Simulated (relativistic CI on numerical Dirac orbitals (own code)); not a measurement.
**Relativistic CI calculation for Tc⁴⁺**

Tc⁴⁺. Computed at this level: Dirac-Coulomb-Breit CI, KLI orbitals optimised for each configuration, model QED (radiative potential, 1s self-energy scaled to tabulated hydrogen-like ionisation energies), multiplet model of photoemission in the sudden approximation in a parametric crystal field (relativistic CI on numerical Dirac orbitals, in-house).

## The input
```
atom Tc  Z=43  charge=4  electrons=39
nucleus A=97  rms_radius_fm=4.4112
hamiltonian dirac-coulomb  breit=on  qed=on  c_scale=1
orbitals kli  potential=per-configuration
slater_scale 1
correlation none
mixing on
configurations
  [Kr] 4d3
  [Ar] 3d9 4s2 4p6 4d3
end
photoemission 3d T=300 lorentz=0.21 gauss=0.5
crystal_field Td 10Dq=-31600
```

Hardware: 1 CPU thread, shared host.

The program writes its results to a structured record and prints no log; tables and figures of this report are taken from that record.

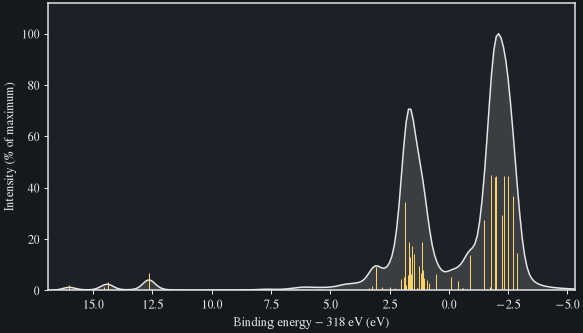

**Figure 1.** 3d photoemission of Tc⁴⁺ (technetium, Z = 43), [Kr] 4d³, in a field of Td symmetry with 10Dq = −31,600 cm⁻¹. Sticks are the strongest transitions, on a scale of their own. Multiplet model: relativistic Dirac–Coulomb–Breit theory, one configuration a step, Slater integrals scaled by 1, 300 K, Voigt broadening (Lorentzian 0.21 eV, Gaussian 0.5 eV full widths), computed with a radial Dirac CI code. The main maxima lie at 315.9 eV (100), 319.7 eV (71) and 321.1 eV (10), heights in % of the largest; the centroid is at 317.8 eV. The ground state has S = 0.52.

## Key numbers

```
quantity      value
 outcome  converged
CPU time      1.3 s
```

## Notes

To bear in mind: free-ion energies without screening by ligands, so binding energies differ from solids by tens of eV.
